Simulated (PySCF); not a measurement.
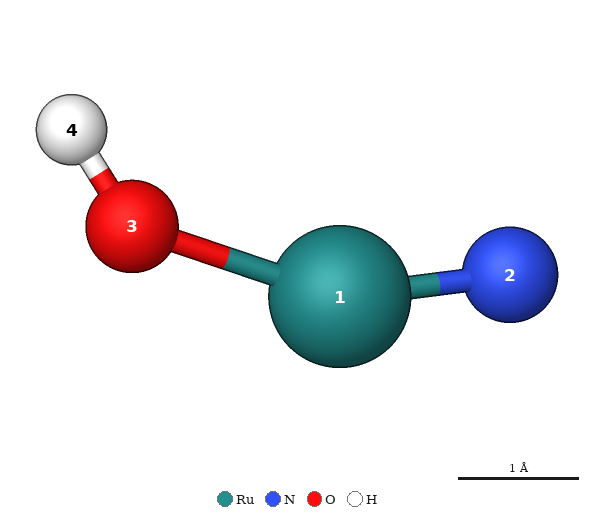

Numbered structure. The species is neutral and a spin singlet. The geometry was computed by an optimisation with PBE0/def2-TZVP with core potentials. Other spin states may lie lower.

What are the angles N2–Ru1–O3, Ru1–O3–H4?

```json
{"angle": "N2–Ru1–O3", "degrees": "154.9"}
{"angle": "Ru1–O3–H4", "degrees": "138.3"}
```

Time and hardware: the calculation behind this (4 atoms in its input) took 25 s of wall time on 4 threads (processor not recorded).
